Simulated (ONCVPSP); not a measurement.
**Mn: pseudopotential generation**

System: manganese (Mn, Z = 25), core [Ne] 3s2, reference valence 3p6 3d5.5 4s1.5, valence charge 13.
Method: ONCV potential, LDA (Perdew-Wang 92), scalar-relativistic, made with ONCVPSP 4.0.1.

Summary:

- outcome: generated
- cutoffs needed: 30 Ha and 37 Ha (the cutoffs at which the residual kinetic energy of the hardest occupied pseudo-wave falls to 1 and 0.1 mHa per electron)
- ghost test: no bound ghost flagged; GHOST(+) flagged for s at 11.4 eV
- largest excitation error: +13 meV (all-electron minus pseudo) for 3p6 3d5 4s1 4p1, out of 4 test configurations
- rms error of d²Exc/dni dnj: 4.31 mHa without and 2.01 mHa with the model core
- range over which the phases arctan(r R′/R) at the test radius agree within 0.05 rad (a looser test near the poles than one of phase shifts): s: between about -2.8 and 0.4 Ha; p: over the whole range computed; d: up to about 0.5 Ha; f: not judged, local potential alone
- hardware: 1 CPU thread, shared host
- wall time: 2.5 s

Input:
```
# ATOM AND REFERENCE CONFIGURATION
# atsym  z   nc   nv     iexc    psfile
  Mn 25.00    4    3  -001012      upf
#
#   n    l    f
    1    0    2.00
    2    0    2.00
    2    1    6.00
    3    0    2.00
    3    1    6.00
    3    2    5.50
    4    0    1.50
#
# PSEUDOPOTENTIAL AND OPTIMIZATION
# lmax
    2
#
#   l,   rc,      ep,       ncon, nbas, qcut
    0    2.15    0.00    4    8    2.60
    1    1.45    0.00    3    6   11.00
    2    1.90    0.00    3    7    6.90
#
# LOCAL POTENTIAL
# lloc, lpopt,  rc(5),   dvloc0
    4    3    1.20   -1.00
#
# VANDERBILT-KLEINMAN-BYLANDER PROJECTORs
# l, nproj, debl
    0    2    1.90
    1    2    2.70
    2    1    0.60
#
# MODEL CORE CHARGE
# icmod, fcfact, rcfact
    2    0.60    0.85
#
# LOG DERIVATIVE ANALYSIS
# epsh1, epsh2, depsh
   -3.00    5.00    0.02
#
# OUTPUT GRID
# rlmax, drl
    6.00    0.01
#
# TEST CONFIGURATIONS
# ncnf
    4
# nvcnf
#   n    l    f
    3
    3    1    6.00
    3    2    5.00
    4    0    2.00
#
    3
    3    1    6.00
    3    2    5.00
    4    0    1.00
#
    3
    3    1    6.00
    3    2    5.00
    4    0    0.00
#
    4
    3    1    6.00
    3    2    5.00
    4    0    1.00
    4    1    1.00
#
```

Command:
```bash
oncvpsp.x < Mn.dat > Mn.out
```

The program's output (extracts):
```
ONCVPSP  (Optimized Norm-Conservinng Vanderbilt PSeudopotential)
scalar-relativistic version 4.0.1

#   n    l    f        energy (Ha)
    1    0    2.00    -2.3564694E+02
    2    0    2.00    -2.7178038E+01
    2    1    6.00    -2.3047217E+01
    3    0    2.00    -3.0531884E+00
    3    1    6.00    -1.9197463E+00
    3    2    5.50    -1.8846599E-01
    4    0    1.50    -1.7539914E-01

Reference configufation results
  iterations    30
  all-electron total energy (Ha)   -1.15616034D+03

Begin loop to  construct optimized pseudo wave functions
and semi-local pseudopoentials for all angular momenta

   Wellstate for l =  0  n =  6
     eigenvalue =   1.7246
     asymptotic potential =   2.2246
     half-point radius =  4.6165

Calculating optimized projector #   1

 for l=   0

    Fraction of norm inside rc  0.203476
    Optimizing pswf for qcut=   2.61 a_B^-1,  ecut=   3.39 Ha
    Residual kinetic energy error=  1.57D-03 Ha

    Energy error per electron        Cutoff
         Ha          eV             Ha
         0.01000     0.27211        2.14
         0.00100     0.02721        3.88
         0.00010     0.00272       15.34
         0.00001     0.00027       32.17

Calculating optimized projector #   2

 for l=   0

    Fraction of norm inside rc  0.134293
    Optimizing pswf for qcut=   2.61 a_B^-1,  ecut=   3.39 Ha
    Residual kinetic energy error=  6.65D-02 Ha

    Energy error per electron        Cutoff
         Ha          eV             Ha
         0.01000     0.27211        5.16
         0.00100     0.02721       18.90
         0.00010     0.00272       48.26
         0.00001     0.00027       58.25

   Wellstate for l =  1  n =  5
     eigenvalue =   0.7803
     asymptotic potential =   1.2803
     half-point radius =  4.9730

Calculating optimized projector #   1

 for l=   1

    Fraction of norm inside rc  0.913488
    Optimizing pswf for qcut=  10.99 a_B^-1,  ecut=  60.44 Ha
    Residual kinetic energy error=  3.03D-09 Ha

    Energy error per electron        Cutoff
         Ha          eV             Ha
         0.01000     0.27211       23.50
         0.00100     0.02721       30.43
         0.00010     0.00272       36.56
         0.00001     0.00027       41.75

Calculating optimized projector #   2

 for l=   1

    Fraction of norm inside rc  0.044934
    Optimizing pswf for qcut=  10.99 a_B^-1,  ecut=  60.44 Ha
    Residual kinetic energy error=  5.49D-10 Ha

    Energy error per electron        Cutoff
         Ha          eV             Ha
         0.01000     0.27211       17.18
         0.00100     0.02721       24.93
         0.00010     0.00272       32.17
         0.00001     0.00027       38.07

Calculating optimized projector #   1

 for l=   2

    Fraction of norm inside rc  0.824496
    Optimizing pswf for qcut=   6.90 a_B^-1,  ecut=  23.81 Ha
    Residual kinetic energy error=  1.36D-04 Ha

    Energy error per electron        Cutoff
         Ha          eV             Ha
         0.01000     0.27211       18.18
         0.00100     0.02721       21.29
         0.00010     0.00272       26.54
         0.00001     0.00027       80.35

Construct Vanderbilt / Kleinmman-Bylander projectors

B matrix Hermiticity error, ll=   0
   1   2   -6.6412E-05

  Orthonormal projector coefficients  6.5587E+00  7.2871E-01

B matrix Hermiticity error, ll=   1
   1   2   -2.1732E-04

  Orthonormal projector coefficients -1.2100E+00  3.8624E-01

Model core correction analysis
  based on d2Exc/dn_idn_j

d2excae - all-electron derivatives

   -3.563176D-02   -2.560428D-02   -2.724648D-03
   -2.560453D-02   -2.289347D-02   -8.465596D-03
   -2.724543D-03   -8.462853D-03   -2.958517D-02

d2excps - pseudofunction derivatives with no core correction

   -4.731781D-02   -2.743263D-02   -2.387477D-03
   -2.743298D-02   -2.768933D-02   -8.911850D-03
   -2.387365D-03   -8.909144D-03   -2.975408D-02

rms 2nd derivative error    4.306384E-03

amplitude prefactor, scale prefactor
    3.4756    1.5578

d2excps - pseudofunction derivatives with core correction

   -3.978085D-02   -2.586224D-02   -2.349975D-03
   -2.586231D-02   -2.718995D-02   -8.901411D-03
   -2.349856D-03   -8.898705D-03   -2.975377D-02

rms 2nd derivative error    2.013753E-03

Pseudoatom total energy  -70.621317

Diagnostic tests using Vanderbilt-Kleinman-Bylander pseudopotentials
  1 or more projectors used as specified by nproj input data

   l    rcore       rmatch      e in        delta e   norm test  slope test

   0   2.1543619   2.2197729  -0.1753991  -0.0000002   1.0000016   0.9999976
   0   2.1543619   2.2197729   1.7246009   0.0000004   1.0001113   1.0001112

   1   1.4516166   1.4956908  -1.9197463   0.0000059   1.0001339   1.0001427
   1   1.4516166   1.4956908   0.7802537   0.0000479   1.0002230   1.0002230

   2   1.9000326   1.9577217  -0.1884660  -0.0000785   0.9999409   0.9997662

 Testing for bound ghosts
   n   l    E NL Schr. Eq   E Basis Diag.   E Cutoff

   1   0       -0.175399       -0.163654     55.99

   2   1       -1.919740       -1.919724     73.92

   3   2       -0.188544       -0.187276     51.08

 Testing for highly-localized positive-energy ghosts
       l    <radius>/rc     E Basis Diag.   E Cutoff

       0        0.304505        0.417446     55.99  WARNING - GHOST(+)

Test configuration 0

   n   l     f        eae           eps        diff
   1   0  2.0000 -235.64694156
   2   0  2.0000  -27.17803756
   2   1  6.0000  -23.04721734
   3   0  2.0000   -3.05318838
   3   1  6.0000   -1.91974631   -1.91974043    5.88D-06
   3   2  5.5000   -0.18846599   -0.18854446   -7.85D-05
   4   0  1.5000   -0.17539914   -0.17539935   -2.09D-07

    Total energies and differences
      AE_ref= -1.15616034D+03  AE_tst= -1.15616034D+03  dif=  0.00D+00
      PS_ref= -7.06213171D+01  PS_tst= -7.06213171D+01  dif=  2.84D-14
      PSP excitation error= -2.84D-14

Test configuration 1

   n   l     f        eae           eps        diff
   1   0  2.0000 -235.73234374
   2   0  2.0000  -27.27534126
   2   1  6.0000  -23.14334828
   3   0  2.0000   -3.13866049
   3   1  6.0000   -2.00246028   -2.00556557   -3.11D-03
   3   2  5.0000   -0.25757938   -0.25594162    1.64D-03
   4   0  2.0000   -0.19413997   -0.19433233   -1.92D-04

    Total energies and differences
      AE_ref= -1.15616034D+03  AE_tst= -1.15614163D+03  dif=  1.87D-02
      PS_ref= -7.06213171D+01  PS_tst= -7.06029817D+01  dif=  1.83D-02
      PSP excitation error=  3.71D-04

Test configuration 2

   n   l     f        eae           eps        diff
   1   0  2.0000 -236.04001575
   2   0  2.0000  -27.57635697
   2   1  6.0000  -23.44494514
   3   0  2.0000   -3.44378808
   3   1  6.0000   -2.30789128   -2.30888915   -9.98D-04
   3   2  5.0000   -0.55913169   -0.55763910    1.49D-03
   4   0  1.0000   -0.44699942   -0.44715041   -1.51D-04

    Total energies and differences
      AE_ref= -1.15616034D+03  AE_tst= -1.15582387D+03  dif=  3.36D-01
      PS_ref= -7.06213171D+01  PS_tst= -7.02850312D+01  dif=  3.36D-01
      PSP excitation error=  1.79D-04

Test configuration 3

   n   l     f        eae           eps        diff
   1   0  2.0000 -236.39862315
   2   0  2.0000  -27.92476866
   2   1  6.0000  -23.79424140
   3   0  2.0000   -3.79666700
   3   1  6.0000   -2.66079111   -2.65900182    1.79D-03
   3   2  5.0000   -0.90482922   -0.90383999    9.89D-04

    Total energies and differences
      AE_ref= -1.15616034D+03  AE_tst= -1.15524066D+03  dif=  9.20D-01
      PS_ref= -7.06213171D+01  PS_tst= -6.97015007D+01  dif=  9.20D-01
      PSP excitation error= -1.43D-04

Test configuration 4

   n   l     f        eae           eps        diff
   1   0  2.0000 -235.79212256
   2   0  2.0000  -27.33213317
   2   1  6.0000  -23.20028792
   3   0  2.0000   -3.19814140
   3   1  6.0000   -2.06199924   -2.06148534    5.14D-04
   3   2  5.0000   -0.31473764   -0.31231656    2.42D-03
   4   0  1.0000   -0.23084577   -0.23097570   -1.30D-04
   4   1  1.0000   -0.08229175   -0.08248193   -1.90D-04

    Total energies and differences
      AE_ref= -1.15616034D+03  AE_tst= -1.15599746D+03  dif=  1.63D-01
      PS_ref= -7.06213171D+01  PS_tst= -7.04589282D+01  dif=  1.62D-01
      PSP excitation error=  4.90D-04
```

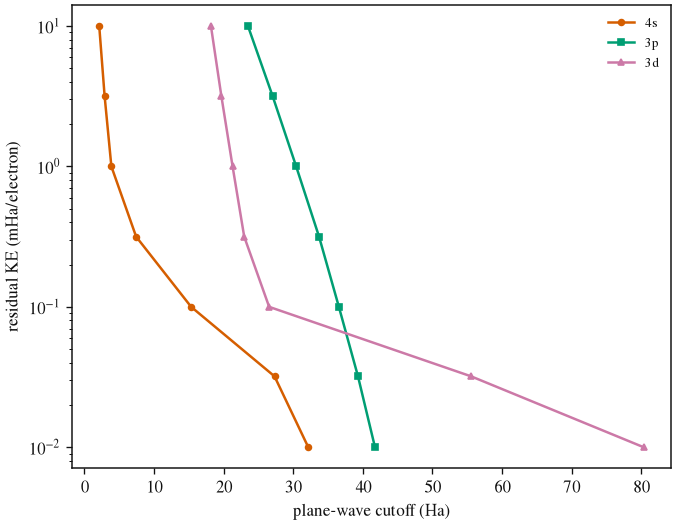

*Residual kinetic energy of the pseudo-waves (the first of each channel, and further valence shells) beyond the plane-wave cutoff, as the generator prints it.*

- Cutoffs for the occupied states: 30 Ha for 1 mHa and 37 Ha for 0.1 mHa per electron. The first is set by 3p.
- Hardest wave at 1 mHa per electron: 3p, with rc = 1.45 bohr and qcut = 11 1/bohr. The optimisation minimises, but can't always remove, the kinetic energy above qcut²/2 = 60.5 Ha, and a larger rc would as a rule soften the wave at some cost in transferability.
- Cutoffs for 1 mHa per electron: 3p: 30 Ha; 3d: 21 Ha; 4s: 3.9 Ha.

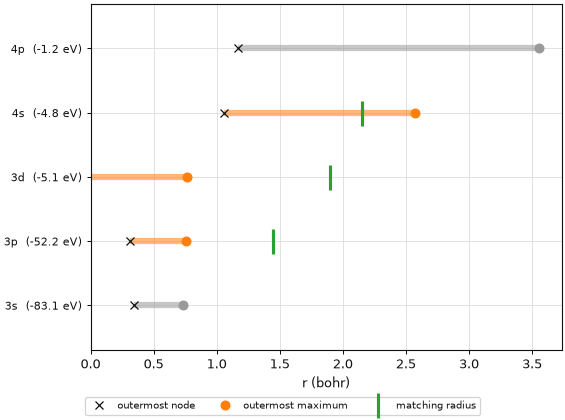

*Outer shells of the all-electron reference atom: each bar runs from the outermost node (or the nucleus) to the outermost maximum of u(r); the tick is the radius chosen for the pseudo-wave. Shells without a tick have no pseudo-wave of their own. Levels, nodes and maxima are from ld1.x, scalar-relativistic.*

- Radii against the shells: 3p: 1.45 bohr, outside the maximum; 3d: 1.90 bohr, outside the maximum; 4s: 2.15 bohr, between node and maximum.

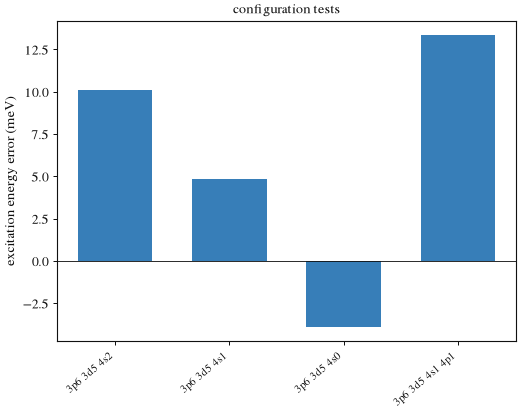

*Errors, all-electron minus pseudo, of the energies of valence configurations relative to the unpolarised reference 3p6 3d5.5 4s1.5.*

- Worst configuration: 3p6 3d5 4s1 4p1 (neutral): the error is +13 meV on an all-electron energy of +4.43 eV relative to the reference, or 0.3 %.
- Configurations within 10 meV and within 50 meV: 2 and 4 of 4.
- Errors in meV: 3p6 3d5 4s2: +10; 3p6 3d5 4s1: +4.9; 3p6 3d5 4s0: -3.9; 3p6 3d5 4s1 4p1: +13.

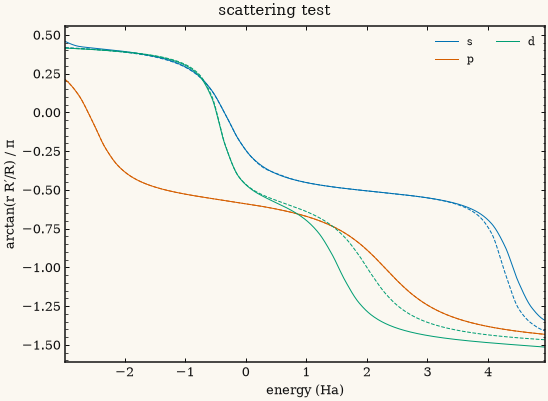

*Unwrapped phase arctan(r R′/R) in units of π against energy, all-electron (solid) and pseudo (dashed); the pseudo phase is matched to the all-electron one at the reference energy. Here R(r) is the radial function. Not drawn: f: not judged.*

- Range over which the phases agree within 0.05 rad: s: between about -2.8 and 0.4 Ha; p: over the whole range drawn; d: up to about 0.5 Ha.
- Poles, where the radial function vanishes at the test radius: s: all-electron at 1.8 Ha, pseudo at 1.8 Ha; p: all-electron at -1.3 Ha, pseudo at -1.3 Ha; d: all-electron at 0.1 and 4.5 Ha, pseudo at 0.1 Ha.

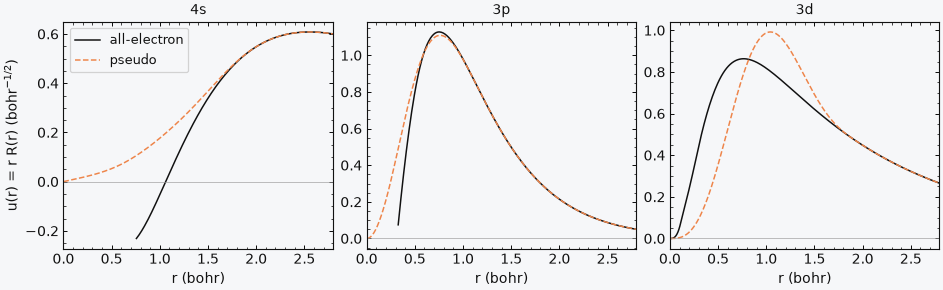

*Partial waves u(r) = r R(r), all-electron (solid) and pseudo (dashed). The innermost oscillations of some all-electron curves aren't drawn. Reference configuration 3p6 3d5.5 4s1.5.*

- Matching radii: 4s at 2.15 bohr; 3p at 1.45 bohr; 3d at 1.90 bohr. The curves merge smoothly, so the plot gives these only roughly.
- Nodes of the pseudo-waves: 4s has no node; 3p has no node; 3d has no node.
